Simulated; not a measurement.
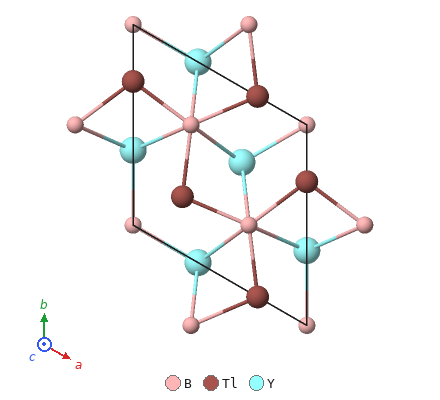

YTlB (P-62m, No. 189): the end point of a relaxation with the program, DFT, PAW plane waves, r2scan; the starting structure was generated, so it need not be a known form of this composition.

```xyz
9
Lattice="6.9009 0.0000 0.0000 -3.4505 5.9764 0.0000 0.0000 0.0000 4.2360" Properties=species:S:1:pos:R:3 pbc="T T T"
B     0.0000    0.0000    2.1180
Tl   -2.4718    4.2813    0.0000
Tl    4.9436    0.0000    0.0000
Tl    0.9787    1.6951    0.0000
B     3.4505    1.9921    0.0000
B     0.0000    3.9842    0.0000
Y    -1.2888    2.2323    2.1180
Y     2.5776    0.0000    2.1180
Y     2.1616    3.7441    2.1180
```

**What will a dark-field STEM-like image along [001] show? Simulated incoherent Z contrast: every atom adds Z^1.8 spread by a probe of 1.24 Å full width; channelling and multiple scattering are left out. Shot noise was added.**

The columns repeat on a hexagonal net with a repeat of 6.90 Å (plane group p31m). The brightest columns hold 1 Tl per repeat; in falling brightness follow 1 Y (about 25 %). Brightness is counted from the darkest point of the image. The B columns make no clear peak of their own: they are too faint or too near a brighter column. The closest visible columns (Tl and Y) are 2.33 Å apart in projection. Along the beam the structure repeats every 4.24 Å (by the cell; the image doesn't show it).

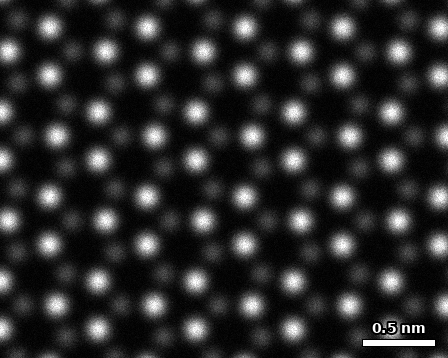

The simulated image.

Time and hardware: the run behind this (9 atoms in its input) took 1.8 min of wall time on 2 threads of Intel Xeon 6975P-C (Granite Rapids). Command: `dft run input.yaml --threads 2 --pin off --max-ram 3584MiB --backend cpu --events-out ev --progress --plain --runs-dir out`. The host was shared, and the program was a development build.
